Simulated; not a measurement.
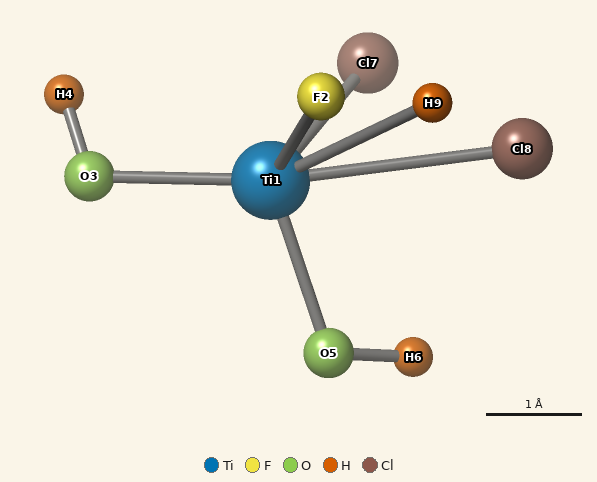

Fig. 1: The input geometry (ball-and-stick view, seen at a tilt; atoms are numbered from 1 in the order of the input). Sticks mark near contacts.

## Geometry relaxation, with input and output: TiH3Cl2O2F

The run: geometry relaxation of TiH3Cl2O2F. Method and program: RKS PBE0/def2-SVP.

The input holds or restrains some coordinates. It belongs to a series of runs on one base structure; here: pulled along the bonds that form and break, towards end A. Figures and captions count atoms from 1; the log counts them from 0 in places.

Input
```yaml
crystal:
  periodic: [false, false, false]
  atoms:
    - { symbol: Ti, position_ang: [0.0, 0.0, 0.0] }
    - { symbol: F, position_ang: [0.0, 0.0, 2.18] }
    - { symbol: O, position_ang: [1.8106, 0.0, -0.6394] }
    - { symbol: H, position_ang: [2.1269, -0.9521, -0.756] }
    - { symbol: O, position_ang: [-0.9043, 1.5667, -0.6394] }
    - { symbol: H, position_ang: [-1.8621, 1.336, -0.8617] }
    - { symbol: Cl, position_ang: [-1.1163, -1.9339, -0.7892] }
    - { symbol: Cl, position_ang: [-2.4931, -0.4522, 0.8419] }
    - { symbol: H, position_ang: [-1.2349, -0.224, 2.0249] }
basis:
  gaussian: { orbitals: def2-SVP }
hamiltonian:
  xc: pbe0
relax:
  f_tol: 0.15
  max_steps: 25
  restrain:
    - { distance: [0, 7], at: 3.57, k: 30.0 }
    - { distance: [8, 1], at: 2.12, k: 30.0 }
    - { distance: [0, 1], at: 1.83, k: 30.0 }
    - { distance: [8, 7], at: 1.37, k: 30.0 }
output:
  orbitals: {}
```

Run as:
```bash
dft run input.yaml --threads 4 --pin off --max-ram 5120MiB --backend cpu --events-out ev --progress --plain --runs-dir out
```

What the program printed
```
The last accepted step is kept in [file] (removed where the run ends without a failure and the disk answers)
Engine: dft, aarch64-unknown-linux-gnu
Functional definition: PBE0
  parameter a = 0.25
  parameter kappa = 0.804
  parameter beta = 0.06672455060314922
  exchange = (1 - a)*pbe_x(kappa = kappa, mu = beta*pi^2/3) + a*exact_x
  correlation = pbe_c(beta = beta)
1329 factors; integrals over basis functions are off by at most 4.5e-4 eV
mean field evaluation 1: about -54970.4258 eV, gradient 8.6e1 eV
mean field evaluation 2: about -54391.5820 eV, gradient 4.3e2 eV
mean field evaluation 4: about -54951.3313 eV, gradient 1.4e2 eV
mean field evaluation 8: about -54987.0400 eV, gradient 6.8e0 eV
mean field evaluation 16: about -54987.1963 eV, gradient 5.6e-3 eV
mean field -54987.19630622 eV, -2020.7421925933 hartree, gradient 6.1e-5 eV, S^2 0.000000; 0 other end points of the search recorded, 0 dependent functions left out
the calculation of the forces begins
reference -54987.19638559 eV, -2020.7421955099 hartree; 42, 42 occupied and 82, 82 virtual orbitals, 1329 factors
relax step   1: F+E_penalty+E_count = -54987.19630622 eV  Δ(F+E_penalty+E_count) = +0.000e0 eV  max|allowed force component| = 3.287e0 eV/Å  E_restraint = 27.03950916 eV  max|allowed force component, restraints' pulls added| = 3.238e1 eV/Å  Δτ_max = 0.0000 Å  (37 SCF iters, accepted)
  distance Ti 0 - Cl 7 = 2.6700 Å
  distance H 8 - F 1 = 1.2646 Å
  distance Ti 0 - F 1 = 2.1800 Å
  distance H 8 - Cl 7 = 1.7420 Å
these checks for a lower state are left out or cut short: starts, cluster_reference, orbital_swaps, neighbouring_geometries, increment
1329 factors; integrals over basis functions are off by at most 6.4e-4 eV
mean field -54987.77793390 eV, -2020.7635670162 hartree, gradient 2.1e-5 eV, S^2 0.000000; 0 other end points of the search recorded, 0 dependent functions left out
[... from here on the field's lines of each further geometry are left out, up to the last ...]
relax step   2: F+E_penalty+E_count = -54987.77793390 eV  Δ(F+E_penalty+E_count) = -5.816e-1 eV  max|allowed force component| = 3.109e0 eV/Å  E_restraint = 12.39801535 eV  max|allowed force component, restraints' pulls added| = 2.408e1 eV/Å  Δτ_max = 0.1949 Å  (45 SCF iters, accepted)
relax step   3: F+E_penalty+E_count = -54988.53684023 eV  Δ(F+E_penalty+E_count) = -7.589e-1 eV  max|allowed force component| = 5.172e0 eV/Å  E_restraint = 3.71487104 eV  max|allowed force component, restraints' pulls added| = 1.166e1 eV/Å  Δτ_max = 0.1949 Å  (44 SCF iters, accepted)
relax step   4: F+E_penalty+E_count = -54989.53554597 eV  Δ(F+E_penalty+E_count) = -9.987e-1 eV  max|allowed force component| = 4.772e0 eV/Å  E_restraint = 0.43875281 eV  max|allowed force component, restraints' pulls added| = 4.310e0 eV/Å  Δτ_max = 0.1947 Å  (35 SCF iters, accepted)
relax step   5: F+E_penalty+E_count = -54990.29050174 eV  Δ(F+E_penalty+E_count) = -7.550e-1 eV  max|allowed force component| = 1.159e0 eV/Å  E_restraint = 0.04434512 eV  max|allowed force component, restraints' pulls added| = 7.431e-1 eV/Å  Δτ_max = 0.1947 Å  (35 SCF iters, accepted)
relax step   6: F+E_penalty+E_count = -54990.42063818 eV  Δ(F+E_penalty+E_count) = -1.301e-1 eV  max|allowed force component| = 1.374e0 eV/Å  E_restraint = 0.02869744 eV  max|allowed force component, restraints' pulls added| = 1.406e0 eV/Å  Δτ_max = 0.1937 Å  (35 SCF iters, accepted)
relax step   7: F+E_penalty+E_count = -54990.49481613 eV  Δ(F+E_penalty+E_count) = -7.418e-2 eV  max|allowed force component| = 1.231e0 eV/Å  E_restraint = 0.02486178 eV  max|allowed force component, restraints' pulls added| = 7.081e-1 eV/Å  Δτ_max = 0.1091 Å  (34 SCF iters, accepted)
relax step   8: F+E_penalty+E_count = -54990.55594072 eV  Δ(F+E_penalty+E_count) = -6.112e-2 eV  max|allowed force component| = 7.825e-1 eV/Å  E_restraint = 0.07223497 eV  max|allowed force component, restraints' pulls added| = 1.488e0 eV/Å  Δτ_max = 0.1698 Å  (34 SCF iters, accepted)
relax step   9: F+E_penalty+E_count = -54990.53050416 eV  Δ(F+E_penalty+E_count) = +2.544e-2 eV  max|allowed force component| = 1.122e0 eV/Å  E_restraint = 0.01593834 eV  max|allowed force component, restraints' pulls added| = 9.428e-1 eV/Å  Δτ_max = 0.1420 Å  (35 SCF iters, accepted)
relax step  10: F+E_penalty+E_count = -54990.59394394 eV  Δ(F+E_penalty+E_count) = -6.344e-2 eV  max|allowed force component| = 8.286e-1 eV/Å  E_restraint = 0.03324875 eV  max|allowed force component, restraints' pulls added| = 5.246e-2 eV/Å  Δτ_max = 0.1637 Å  (34 SCF iters, accepted)
relax step  11: F+E_penalty+E_count = -54990.59294340 eV  Δ(F+E_penalty+E_count) = +1.001e-3 eV  max|allowed force component| = 9.358e-1 eV/Å  E_restraint = 0.03264759 eV  max|allowed force component, restraints' pulls added| = 3.434e-1 eV/Å  Δτ_max = 0.0955 Å  (36 SCF iters, rejected (line search))
the calculation of the forces begins
reference -54990.59734348 eV, -2020.8671784071 hartree; 42, 42 occupied and 82, 82 virtual orbitals, 1329 factors
relax step  12: F+E_penalty+E_count = -54990.59726760 eV  Δ(F+E_penalty+E_count) = -3.324e-3 eV  max|allowed force component| = 8.349e-1 eV/Å  E_restraint = 0.03285061 eV  max|allowed force component, restraints' pulls added| = 7.186e-2 eV/Å  Δτ_max = 0.0461 Å  (35 SCF iters, accepted)
```

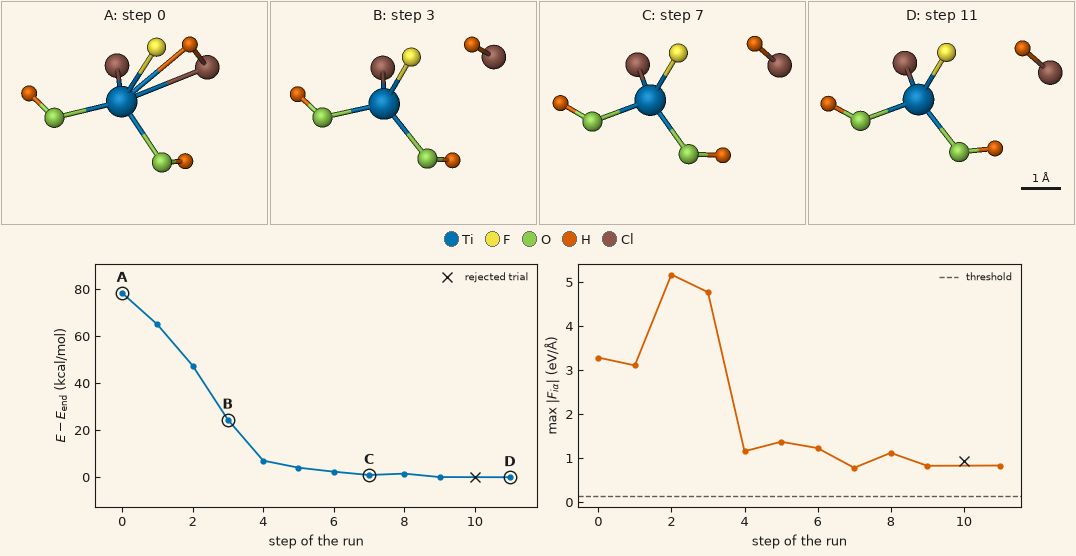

Fig. 2: Frames of the restrained relaxation (ball-and-stick view, seen at a tilt) above the curves, on which the letters mark them (the first geometry is step 0 here and step 1 in the log).

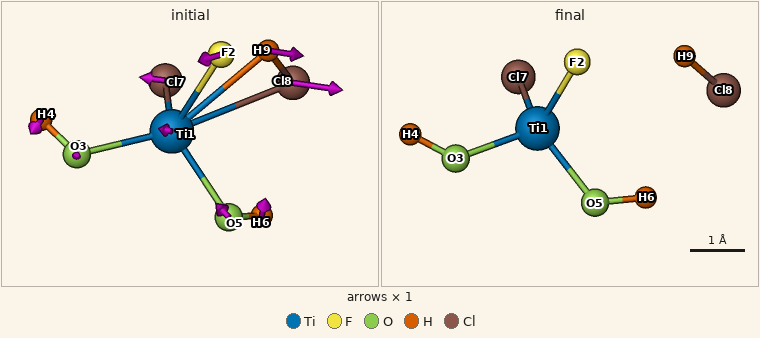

Fig. 3: Before (left) and after (right) the restrained relaxation, at one scale (ball-and-stick view, seen at a tilt). The pink arrows give the displacements, at true length. Cl8 moves most after the best rigid fit: 1.04 Å. Largest moves by element: Cl 1.04 Å, H 0.72 Å, F 0.66 Å, O 0.44 Å, Ti 0.32 Å. Among the contacts that change: Ti1–Cl8 2.670 → 3.576 Å, Ti1–H9 2.382 → 3.076 Å, Cl8–H9 1.742 → 1.334 Å, Ti1–F2 2.180 → 1.802 Å. New bonds form: Cl8–H9 (1.74 → 1.33 Å). Bonds break: Ti1–Cl8 (2.67 → 3.58 Å). Among the angles that change: Ti1–O3–H4 109.5° → 131.2°, Ti1–O5–H6 109.5° → 122.1°, O5–Ti1–Cl7 109.5° → 112.4°. After 11 geometry steps the energy has fallen by 78.4 kcal/mol. Largest force component: 3.3 eV/Å at the start, 0.83 eV/Å at the end. The line search rejected the trial step at point 10 (counted from 0) and went back. (Atoms are counted from 1 in the order of the input.)

```
  distance Ti 0 - Cl 7 = 3.5756 Å
  distance H 8 - F 1 = 2.1154 Å
  distance Ti 0 - F 1 = 1.8016 Å
  distance H 8 - Cl 7 = 1.3336 Å
1329 factors; integrals over basis functions are off by at most 9.8e-4 eV
mean field -54990.59726760 eV, -2020.8671756187 hartree, gradient 1.1e-5 eV, S^2 0.000000; 1 other end points of the search recorded, 0 dependent functions left out
the calculation of the forces begins
reference -54990.59734348 eV, -2020.8671784071 hartree; 42, 42 occupied and 82, 82 virtual orbitals, 1329 factors
Total energy: -54990.59734348 eV, -2020.8671784071 hartree
Atom 0 at     0.131138    -0.213851    -0.183470 Å, force     0.115801    -0.050494     0.800331 eV/Å
Atom 1 at     0.101934    -0.330232     1.614091 Å, force    -0.126789     0.063175    -0.802543 eV/Å
Atom 2 at     1.769307     0.058680    -0.751041 Å, force    -0.004317    -0.069472     0.024735 eV/Å
Atom 3 at     2.549278    -0.509958    -0.740257 Å, force    -0.035070     0.059538    -0.014786 eV/Å
Atom 4 at    -0.846736     1.146299    -0.695558 Å, force     0.049251     0.000613    -0.034981 eV/Å
Atom 5 at    -1.752009     1.281423    -0.373634 Å, force    -0.028764    -0.015092     0.019563 eV/Å
Atom 6 at    -0.614347    -2.125639    -0.973672 Å, force     0.003116    -0.000588    -0.019731 eV/Å
Atom 7 at    -3.062610     0.136887     1.385557 Å, force     0.834860    -0.192521     0.655458 eV/Å
Atom 8 at    -1.949154    -0.103109     2.079083 Å, force    -0.808088     0.204842    -0.628047 eV/Å
Dipole moment:     0.267493     0.036767     0.125388 e Å
```

Trajectory as extended XYZ (Å, eV, eV/Å), 12 frames, from step=1 to step=12
```
9
Properties=species:S:1:pos:R:3:forces:R:3 step=1 energy=-54987.19631
Ti    0.0000    0.0000    0.0000   -1.3473   1.2108  -1.3265
F     0.0000    0.0000    2.1800   -1.9627  -0.4004  -2.1105
O     1.8106    0.0000   -0.6394   -2.6942  -1.9028   1.0779
H     2.1269   -0.9521   -0.7560   -0.3279   1.7098   0.1196
O    -0.9043    1.5667   -0.6394    0.7504  -3.2873   0.4671
H    -1.8621    1.3360   -0.8617    1.5523   0.4466   0.6190
Cl   -1.1163   -1.9339   -0.7892    3.1345   0.1354  -1.3056
Cl   -2.4931   -0.4522    0.8419    0.1545   1.8590   3.1962
H    -1.2349   -0.2240    2.0249    0.7404   0.2289  -0.7371
9
Properties=species:S:1:pos:R:3:forces:R:3 step=2 energy=-54987.77793
Ti    0.1286    0.0375    0.0089   -3.1085   0.7191   0.0703
F     0.1021    0.0182    2.0930   -0.6735  -0.1708  -2.8862
O     1.8124   -0.0089   -0.6383   -1.4437  -1.0453   0.5767
H     2.1258   -0.9437   -0.7558   -0.0173   0.9968   0.0108
O    -0.8886    1.5355   -0.6340    1.1646  -2.9232   0.5482
H    -1.8476    1.3363   -0.8541    1.4484   0.2103   0.6042
Cl   -1.0792   -1.9221   -0.7968    2.7185   1.0875  -0.3587
Cl   -2.6310   -0.4603    0.9795    1.4626   1.3336   3.0879
H    -1.3959   -0.2520    1.9588   -1.5512  -0.2080  -1.6531
9
Properties=species:S:1:pos:R:3:forces:R:3 step=3 energy=-54988.53684
Ti    0.2224    0.0680    0.0230   -5.1724   0.4740   1.2505
F     0.2303    0.0415    1.9933   -0.1437  -0.0544  -3.1095
O     1.8084   -0.0158   -0.6372    0.6313  -0.5769  -0.3028
H     2.1277   -0.9360   -0.7561    0.2179   0.4993  -0.0765
O    -0.8694    1.5021   -0.6263    1.2823  -2.4597   0.5676
H    -1.8294    1.3367   -0.8463    1.3805   0.0742   0.5520
Cl   -1.0468   -1.9007   -0.7942    2.3997   1.4085   0.1054
Cl   -2.7319   -0.4715    1.0834    1.4338   0.9547   2.4652
H    -1.5846   -0.2838    1.9216   -2.0294  -0.3195  -1.4518
9
Properties=species:S:1:pos:R:3:forces:R:3 step=4 energy=-54989.53555
Ti    0.2554    0.0916    0.0145   -4.7725  -0.1868   0.7292
F     0.3090    0.0566    1.8530   -0.1442  -0.0146  -1.7920
O     1.8258   -0.0216   -0.6487    1.1928  -0.1846  -0.6068
H     2.1468   -0.9321   -0.7617    0.3321   0.1483  -0.1070
O    -0.8286    1.4541   -0.6158    0.9196  -1.5519   0.3793
H    -1.7871    1.3340   -0.8290    1.0534   0.0291   0.4163
Cl   -0.9701   -1.8471   -0.7813    1.8117   1.4322   0.4074
Cl   -2.8786   -0.4847    1.2107    0.8508   0.5401   1.2498
H    -1.7459   -0.3103    1.9196   -1.2438  -0.2120  -0.6762
9
Properties=species:S:1:pos:R:3:forces:R:3 step=5 energy=-54990.29050
Ti    0.1967    0.0517   -0.0416   -1.0928  -0.3261   0.6857
F     0.2735    0.0457    1.7574   -0.2854  -0.0764  -0.8253
O     1.8261   -0.0231   -0.6725    0.3151  -0.1447  -0.2519
H     2.1908   -0.9185   -0.7731    0.1901   0.2732  -0.0391
O    -0.7731    1.4121   -0.6234   -0.0058  -0.2386  -0.1142
H    -1.7312    1.3426   -0.8002    0.4567   0.1098   0.1939
Cl   -0.8286   -1.7824   -0.7705    0.4815   0.2313   0.0885
Cl   -3.0127   -0.4636    1.3502    1.0993   0.3170   0.7279
H    -1.8146   -0.3240    1.9349   -1.1586  -0.1456  -0.4656
9
Properties=species:S:1:pos:R:3:forces:R:3 step=6 energy=-54990.42064
Ti    0.1721   -0.0252   -0.1121   -0.0855   0.1761   0.9794
F     0.1861   -0.0591    1.6888   -0.1579  -0.0719  -0.8190
O     1.8441    0.0309   -0.6854   -0.0996  -0.4126  -0.0709
H     2.3028   -0.8235   -0.7812    0.0497   0.4125   0.0054
O    -0.7493    1.3681   -0.6626   -0.0914  -0.1534  -0.1728
H    -1.7133    1.3526   -0.7886    0.2387   0.1004   0.1501
Cl   -0.7621   -1.8642   -0.8313    0.0748  -0.1561  -0.0931
Cl   -3.0591   -0.2927    1.4237    1.3744  -0.0050   0.8692
H    -1.8944   -0.3463    2.1100   -1.3031   0.1100  -0.8484
9
Properties=species:S:1:pos:R:3:forces:R:3 step=7 energy=-54990.49482
Ti    0.1493   -0.0978   -0.0931    0.0343   0.2478   0.6656
F     0.1691   -0.1246    1.7077   -0.2077  -0.0711  -0.7407
O     1.7911    0.0602   -0.7030   -0.0038  -0.2819   0.0384
H     2.3432   -0.7271   -0.8082    0.1631   0.1310  -0.0317
O    -0.7251    1.2960   -0.6935   -0.0752  -0.0599  -0.0059
H    -1.6879    1.3755   -0.7074   -0.0714   0.0769   0.0808
Cl   -0.7137   -1.9531   -0.8720    0.0321  -0.1239  -0.0120
Cl   -3.0829   -0.2111    1.4343    1.2307  -0.0150   0.6787
H    -1.9163   -0.2773    2.0964   -1.1021   0.0960  -0.6731
9
Properties=species:S:1:pos:R:3:forces:R:3 step=8 energy=-54990.55594
Ti    0.1563   -0.1587   -0.1318   -0.3328  -0.0827   0.6713
F     0.1183   -0.2736    1.6608   -0.0739   0.0692  -0.6862
O     1.7896    0.0953   -0.7090    0.4458  -0.4884  -0.0630
H     2.4344   -0.6258   -0.8129   -0.1058   0.3587   0.0225
O    -0.7596    1.2180   -0.7035   -0.7058   0.0983   0.0546
H    -1.7247    1.3461   -0.5945    0.5884  -0.0789   0.0296
Cl   -0.6371   -2.0505   -0.9437    0.1031   0.0843   0.0193
Cl   -3.0732   -0.0416    1.4294    0.7825  -0.0589   0.5627
H    -1.9774   -0.1687    2.1663   -0.7015   0.0984  -0.6108
9
Properties=species:S:1:pos:R:3:forces:R:3 step=9 energy=-54990.53050
Ti    0.1492   -0.1596   -0.1103    0.0902   0.1258   0.7485
F     0.1475   -0.2315    1.7031   -0.2024   0.0085  -1.0492
O     1.7747    0.0688   -0.7435    0.3242  -0.5819   0.0673
H     2.4384   -0.6434   -0.8378   -0.3488   0.5241   0.0438
O    -0.7964    1.2022   -0.6824   -0.9185   0.0631   0.2578
H    -1.7496    1.3582   -0.4681    0.9428  -0.1949  -0.1430
Cl   -0.5894   -2.0727   -0.9032   -0.0064   0.0099   0.0466
Cl   -3.0979    0.0195    1.3726    1.1221  -0.2009   0.6573
H    -1.9498   -0.2009    2.0307   -1.0032   0.2464  -0.6290
9
Properties=species:S:1:pos:R:3:forces:R:3 step=10 energy=-54990.59394
Ti    0.1357   -0.1979   -0.1774    0.0157  -0.0044   0.7839
F     0.1045   -0.2865    1.6216   -0.1066   0.0132  -0.8047
O     1.7742    0.0554   -0.7536   -0.0203  -0.0525   0.0303
H     2.5300   -0.5442   -0.7451    0.0161   0.0464  -0.0199
O    -0.8381    1.1597   -0.7058    0.0065   0.0006  -0.0121
H    -1.7459    1.3094   -0.3954    0.0419  -0.0391   0.0084
Cl   -0.6178   -2.1117   -0.9578    0.0135   0.0057   0.0020
Cl   -3.0613    0.1046    1.3881    0.8286  -0.2038   0.6434
H    -1.9545   -0.1483    2.0865   -0.7955   0.2339  -0.6313
9
Properties=species:S:1:pos:R:3:forces:R:3 step=11 energy=-54990.59294 accepted=F
Ti    0.1312   -0.2181   -0.1845    0.1317  -0.0881   0.7778
F     0.1122   -0.3396    1.6112   -0.1470   0.0879  -0.7782
O     1.7674    0.0566   -0.7567    0.0977  -0.1349   0.0223
H     2.5532   -0.5080   -0.7411   -0.1428   0.1300  -0.0175
O    -0.8505    1.1438   -0.6847    0.0350   0.0192  -0.0158
H    -1.7480    1.2883   -0.3445   -0.0274  -0.0286  -0.0079
Cl   -0.6157   -2.1317   -0.9713    0.0070   0.0112  -0.0227
Cl   -3.0772    0.1055    1.3702    0.9358  -0.1111   0.6828
H    -1.9458   -0.0563    2.0624   -0.8900   0.1143  -0.6407
9
Properties=species:S:1:pos:R:3:forces:R:3 step=12 energy=-54990.59727
Ti    0.1311   -0.2139   -0.1835    0.1158  -0.0505   0.8003
F     0.1019   -0.3302    1.6141   -0.1268   0.0632  -0.8025
O     1.7693    0.0587   -0.7510   -0.0043  -0.0695   0.0247
H     2.5493   -0.5100   -0.7403   -0.0351   0.0595  -0.0148
O    -0.8467    1.1463   -0.6956    0.0493   0.0006  -0.0350
H    -1.7520    1.2814   -0.3736   -0.0288  -0.0151   0.0196
Cl   -0.6143   -2.1256   -0.9737    0.0031  -0.0006  -0.0197
Cl   -3.0626    0.1369    1.3856    0.8349  -0.1925   0.6555
H    -1.9492   -0.1031    2.0791   -0.8081   0.2048  -0.6280
```

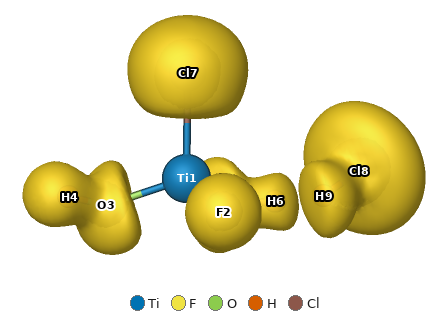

Fig. 4: Isosurface of the electron localisation function at 0.75 (yellow), seen from the side. Only the valence region is drawn (cores and ρ < 0.01 e/Å³ removed). Ti–O (1.75 Å): the ELF peaks at about 0.85 in the valence shell of O, 0.5 Å from its nucleus, and drops to about 0.25 between the two atoms.

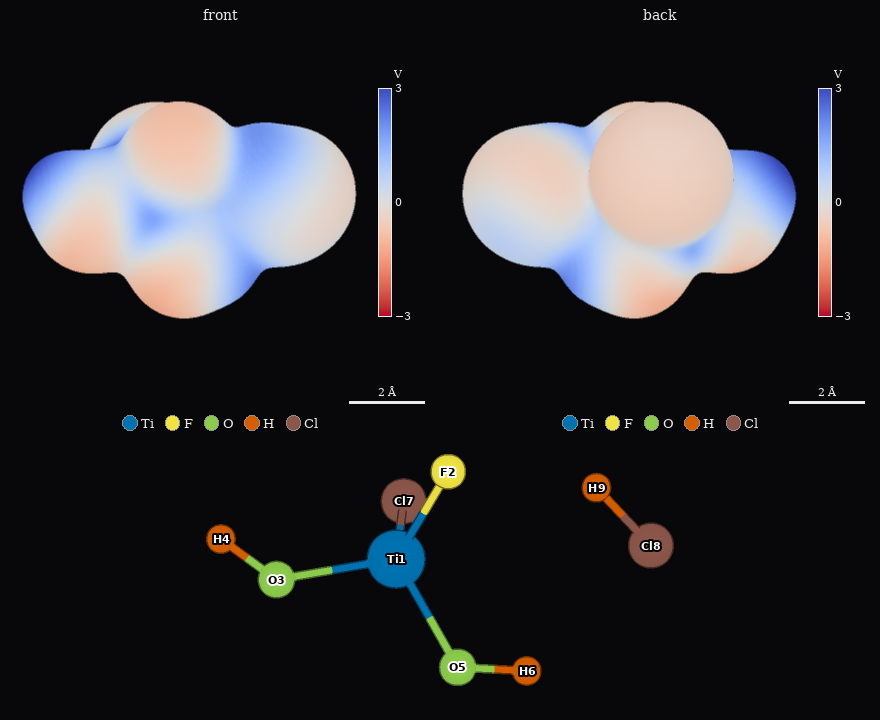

Fig. 5: The electrostatic potential painted on the density surface at 0.002 e/bohr³, seen face on and from behind; red is negative and blue positive. The bare structure is drawn below in the same view. A positive charge is drawn to the negative regions and a negative charge to the positive ones.

Summary

- outcome: converged under the restraints of the input
- total energy: −54990.5973 eV
- mean-field energy: −54990.5973 eV
- largest force (length of the vector) at the end, held atoms and coordinates included: 1.079 eV/Å
- hardware: 4 threads of Arm Neoverse V2, 24 GiB of memory available, shared host
- wall time: 34 s (CPU time 2.1 min)
- peak memory: 0.36 GiB
